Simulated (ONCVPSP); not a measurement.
## C: pseudopotential generation

System: carbon (C, Z = 6), core [He], reference valence 2s2 2p2, valence charge 4.
Method: ONCV potential, LDA (Perdew-Wang 92), scalar-relativistic, made with ONCVPSP 4.0.1.

### The input
```
# ATOM AND REFERENCE CONFIGURATION
# atsym  z   nc   nv     iexc    psfile
  C 6.00    1    2  -001012      upf
#
#   n    l    f
    1    0    2.00
    2    0    2.00
    2    1    2.00
#
# PSEUDOPOTENTIAL AND OPTIMIZATION
# lmax
    1
#
#   l,   rc,      ep,       ncon, nbas, qcut
    0    0.90    0.00    4    9    9.40
    1    1.85    0.00    3    6    8.50
#
# LOCAL POTENTIAL
# lloc, lpopt,  rc(5),   dvloc0
    4    5    0.60    6.00
#
# VANDERBILT-KLEINMAN-BYLANDER PROJECTORs
# l, nproj, debl
    0    2    3.40
    1    3    4.00
#
# MODEL CORE CHARGE
# icmod, fcfact, rcfact
    0    0.00    0.00
#
# LOG DERIVATIVE ANALYSIS
# epsh1, epsh2, depsh
   -2.00    5.00    0.02
#
# OUTPUT GRID
# rlmax, drl
    6.00    0.01
#
# TEST CONFIGURATIONS
# ncnf
    4
# nvcnf
#   n    l    f
    2
    2    0    2.00
    2    1    1.00
#
    2
    2    0    2.00
    2    1    0.00
#
    2
    2    0    1.00
    2    1    0.00
#
    2
    2    0    0.00
    2    1    4.00
#
```

Launched with:
```bash
oncvpsp.x < C.dat > C.out
```

### Log (extracts)
```
ONCVPSP  (Optimized Norm-Conservinng Vanderbilt PSeudopotential)
scalar-relativistic version 4.0.1

#   n    l    f        energy (Ha)
    1    0    2.00    -9.9519690E+00
    2    0    2.00    -5.0123527E-01
    2    1    2.00    -1.9902925E-01

Reference configufation results
  iterations    22
  all-electron total energy (Ha)   -3.74405939D+01

Begin loop to  construct optimized pseudo wave functions
and semi-local pseudopoentials for all angular momenta

   Wellstate for l =  0  n =  4
     eigenvalue =   2.8988
     asymptotic potential =   3.3988
     half-point radius =  2.8503

Calculating optimized projector #   1

 for l=   0

    Fraction of norm inside rc  0.144802
    Optimizing pswf for qcut=   9.40 a_B^-1,  ecut=  44.15 Ha
    Residual kinetic energy error=  6.63D-05 Ha

    Energy error per electron        Cutoff
         Ha          eV             Ha
         0.01000     0.27211       12.64
         0.00100     0.02721       19.52
         0.00010     0.00272       37.28
         0.00001     0.00027      265.05

Calculating optimized projector #   2

 for l=   0

    Fraction of norm inside rc  0.063303
    Optimizing pswf for qcut=   9.40 a_B^-1,  ecut=  44.15 Ha
    Residual kinetic energy error=  2.46D-03 Ha

    Energy error per electron        Cutoff
         Ha          eV             Ha
         0.01000     0.27211       31.58
         0.00100     0.02721       54.68
         0.00010     0.00272      341.64
         0.00001     0.00027      400.53

   Wellstate for l =  1  n =  5
     eigenvalue =   3.8010
     asymptotic potential =   4.3010
     half-point radius =  3.5583

   Wellstate for l =  1  n =  6
     eigenvalue =   7.8010
     asymptotic potential =   8.3010
     half-point radius =  3.1218

Calculating optimized projector #   1

 for l=   1

    Fraction of norm inside rc  0.611170
    Optimizing pswf for qcut=   8.50 a_B^-1,  ecut=  36.16 Ha
    Residual kinetic energy error=  1.13D-08 Ha

    Energy error per electron        Cutoff
         Ha          eV             Ha
         0.01000     0.27211       13.05
         0.00100     0.02721       18.41
         0.00010     0.00272       22.84
         0.00001     0.00027       26.52

Calculating optimized projector #   2

 for l=   1

    Fraction of norm inside rc  0.167187
    Optimizing pswf for qcut=   8.50 a_B^-1,  ecut=  36.16 Ha
    Residual kinetic energy error=  5.23D-07 Ha

    Energy error per electron        Cutoff
         Ha          eV             Ha
         0.01000     0.27211       18.71
         0.00100     0.02721       24.14
         0.00010     0.00272       28.68
         0.00001     0.00027       32.12

Calculating optimized projector #   3

 for l=   1

    Fraction of norm inside rc  0.126295
    Optimizing pswf for qcut=   8.50 a_B^-1,  ecut=  36.16 Ha
    Residual kinetic energy error=  7.94D-06 Ha

    Energy error per electron        Cutoff
         Ha          eV             Ha
         0.01000     0.27211       25.08
         0.00100     0.02721       29.93
         0.00010     0.00272       33.17
         0.00001     0.00027       35.88

Construct Vanderbilt / Kleinmman-Bylander projectors

B matrix Hermiticity error, ll=   0
   1   2   -1.2216E-04

  Orthonormal projector coefficients -2.6162E+01  4.6473E+00

B matrix Hermiticity error, ll=   1
   1   2    2.3342E-05
   1   3   -1.7669E-06
   2   3    1.3790E-04

  Orthonormal projector coefficients -1.9623E+00 -1.0507E+00 -2.3456E-01

Pseudoatom total energy   -5.334353

Diagnostic tests using Vanderbilt-Kleinman-Bylander pseudopotentials
  1 or more projectors used as specified by nproj input data

   l    rcore       rmatch      e in        delta e   norm test  slope test

   0   0.9004558   0.9277956  -0.5012353   0.0000001   1.0000427   1.0000316
run_diag: lschvkbbe ERROR   2   1   0  60  2.89876472E+00  2.55888825E+00
   0   0.9004558   0.9277956   2.8987647  -0.3398765   0.0565815   0.0699266

   1   1.8570265   1.9134098  -0.1990293  -0.0000018   1.0000032   1.0000058
   1   1.8570265   1.9134098   3.8009707   0.0000100   1.0000806   1.0000806
   1   1.8570265   1.9134098   7.8009707   0.0001603   1.0001984   1.0001984

 Testing for bound ghosts
   n   l    E NL Schr. Eq   E Basis Diag.   E Cutoff

       0                       -5.194482    426.76  WARNING - GHOST(-)
   1   0       -0.501235       -0.357577    426.76

   2   1       -0.199031       -0.194796     64.27

 Testing for highly-localized positive-energy ghosts
       l    <radius>/rc     E Basis Diag.   E Cutoff

Test configuration 0

   n   l     f        eae           eps        diff
   1   0  2.0000   -9.95196901
   2   0  2.0000   -0.50123527   -0.50123513    1.42D-07
   2   1  2.0000   -0.19902925   -0.19903109   -1.84D-06

    Total energies and differences
      AE_ref= -3.74405939D+01  AE_tst= -3.74405939D+01  dif=  0.00D+00
      PS_ref= -5.33435254D+00  PS_tst= -5.33435254D+00  dif=  1.78D-15
      PSP excitation error= -1.78D-15

Test configuration 1

   n   l     f        eae           eps        diff
   1   0  2.0000  -10.50401816
   2   0  2.0000   -0.94092364   -0.94006941    8.54D-04
   2   1  1.0000   -0.62915546   -0.62694963    2.21D-03

    Total energies and differences
      AE_ref= -3.74405939D+01  AE_tst= -3.70369137D+01  dif=  4.04D-01
      PS_ref= -5.33435254D+00  PS_tst= -4.93139260D+00  dif=  4.03D-01
      PSP excitation error=  7.20D-04

Test configuration 2

   n   l     f        eae           eps        diff
   1   0  2.0000  -11.24411503
   2   0  2.0000   -1.47620967   -1.46913843    7.07D-03

    Total energies and differences
      AE_ref= -3.74405939D+01  AE_tst= -3.61454348D+01  dif=  1.30D+00
      PS_ref= -5.33435254D+00  PS_tst= -4.04632289D+00  dif=  1.29D+00
      PSP excitation error=  7.13D-03

Test configuration 3

   n   l     f        eae           eps        diff
   1   0  2.0000  -12.09482669
   2   0  1.0000   -2.05302746   -2.03527434    1.78D-02

    Total energies and differences
      AE_ref= -3.74405939D+01  AE_tst= -3.43827049D+01  dif=  3.06D+00
      PS_ref= -5.33435254D+00  PS_tst= -2.29514772D+00  dif=  3.04D+00
      PSP excitation error=  1.87D-02

Test configuration 4

   n   l     f        eae           eps        diff
   1   0  2.0000  -10.01072222
   2   1  4.0000   -0.22714840   -0.22778359   -6.35D-04

    Total energies and differences
      AE_ref= -3.74405939D+01  AE_tst= -3.68336289D+01  dif=  6.07D-01
      PS_ref= -5.33435254D+00  PS_tst= -4.72843872D+00  dif=  6.06D-01
      PSP excitation error=  1.05D-03
```

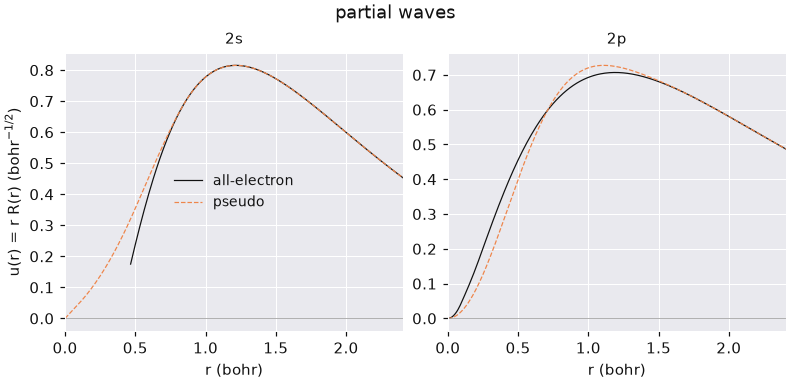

Fig. 1: Partial waves u(r) = r R(r), all-electron (solid) and pseudo (dashed). The innermost oscillations of some all-electron curves aren't drawn. Reference configuration 2s2 2p2.

- Matching radii: 2s at 0.90 bohr; 2p at 1.85 bohr. The curves merge smoothly, so the plot gives these only roughly.
- Nodes of the pseudo-waves: 2s has no node; 2p has no node. The potential isn't sound: its ghost test gives GHOST(-) flagged for s at -141.3 eV; no localised positive-energy state flagged.

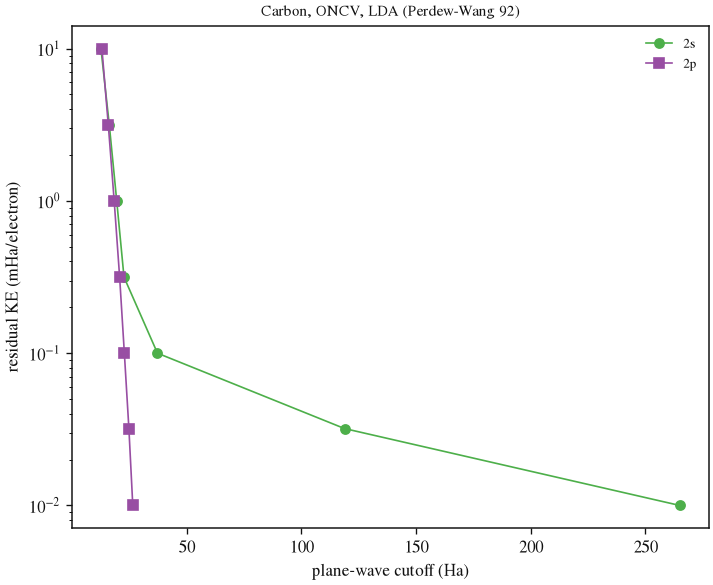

Fig. 2: Residual kinetic energy of the pseudo-waves (the first of each channel, and further valence shells) beyond the plane-wave cutoff, as the generator prints it.

- Cutoffs for the occupied states: 20 Ha for 1 mHa and 37 Ha for 0.1 mHa per electron. The first is set by 2s.
- Cutoffs for 1 mHa per electron: 2s: 20 Ha; 2p: 18 Ha.

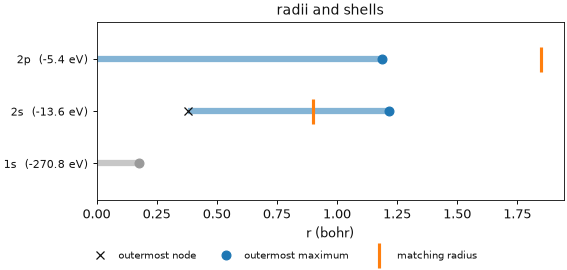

Fig. 3: Outer shells of the all-electron reference atom: each bar runs from the outermost node (or the nucleus) to the outermost maximum of u(r); the tick is the radius chosen for the pseudo-wave. Shells without a tick have no pseudo-wave of their own. Levels, nodes and maxima are from ld1.x, scalar-relativistic.

- Radii against the shells: 2s: 0.90 bohr, between node and maximum; 2p: 1.85 bohr, outside the maximum.

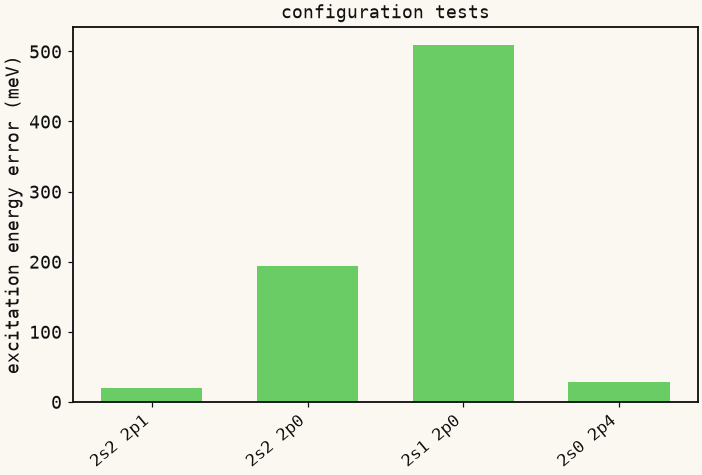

Fig. 4: Errors, all-electron minus pseudo, of the energies of valence configurations relative to the unpolarised reference 2s2 2p2.

- Worst configuration: 2s1 2p0 (charge +3): the error is +509 meV on an all-electron energy of +83.21 eV relative to the reference, or 0.61 %.

### Summary

- outcome: generated, with a ghost state
- cutoffs needed: 20 Ha and 37 Ha (the cutoffs at which the residual kinetic energy of the hardest occupied pseudo-wave falls to 1 and 0.1 mHa per electron)
- ghost test: GHOST(-) flagged for s at -141.3 eV; no localised positive-energy state flagged
- largest excitation error: +509 meV (all-electron minus pseudo) for 2s1 2p0, out of 4 test configurations
- range over which the phases arctan(r R′/R) at the test radius agree within 0.05 rad (a looser test near the poles than one of phase shifts): s: over the whole range computed; p: over the whole range computed; d: not judged, local potential alone; f: not judged, local potential alone
- hardware: 1 CPU thread, shared host
- wall time: 2 s

### Notes

The potential has a bound ghost state, so it can't be used as it stands. An excitation error of 509 meV in its own tests makes this a poorly transferable potential.
